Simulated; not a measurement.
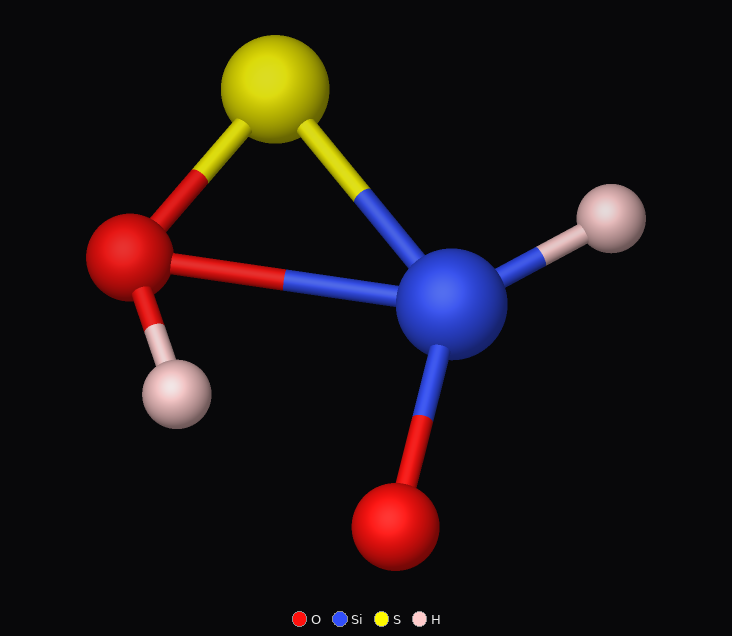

The picture shows the input geometry.

Input:

```yaml
crystal:
  periodic: [false, false, false]
  atoms:
    - {symbol: O, position_ang: [-0.385187, -0.402602, -1.549111]}
    - {symbol: Si, position_ang: [0.217855, 0.511157, -0.384506]}
    - {symbol: S, position_ang: [0.323694, 0.301702, 1.462441]}
    - {symbol: O, position_ang: [-0.344498, -0.874740, 0.904519]}
    - {symbol: H, position_ang: [0.735136, 1.516169, -0.367428]}
    - {symbol: H, position_ang: [-0.547001, -1.051686, -0.065915]}
basis:
  gaussian: {orbitals: def2-SVP}
hamiltonian: {xc: pbe, dispersion: d4}
relax: {f_tol: 0.03, max_steps: 250}
```

Command:

```sh
dft run in.yaml --threads 2 --pin off --events-out ev --progress --plain --max-ram 4352MiB
```

Result (its end):

```
mean field -22817.22971076 eV, -838.5177257966 hartree, gradient 1.9e-5 eV, S^2 0.000000; 1 other end points of the search recorded, 0 dependent functions left out
the calculation of the forces begins
reference -22817.22973507 eV, -838.5177266899 hartree; 24, 24 occupied and 50, 50 virtual orbitals, 803 factors
Total energy: -22817.37990338 eV, -838.5232452735 hartree
Atom 0 at    -0.316531    -0.281189    -1.492324 Å, force     0.000476    -0.000712     0.004654 eV/Å
Atom 1 at     0.327714     0.754013    -0.511915 Å, force    -0.005896    -0.008310    -0.010163 eV/Å
Atom 2 at     0.234594     0.119997     1.499221 Å, force     0.014054     0.027963    -0.003382 eV/Å
Atom 3 at    -0.554975    -1.338680     1.141906 Å, force    -0.014957    -0.027852    -0.007510 eV/Å
Atom 4 at     0.974272     2.075321    -0.781472 Å, force     0.003678     0.004669     0.009847 eV/Å
Atom 5 at    -0.665076    -1.329463     0.144584 Å, force     0.002645     0.004242     0.006554 eV/Å
Dipole moment:     0.308767     0.579405     0.099084 e Å
```

Time and hardware: the run behind this (6 atoms in its input) took 11 s on 2 threads of Intel Xeon. The host was shared, and the program was a development build.
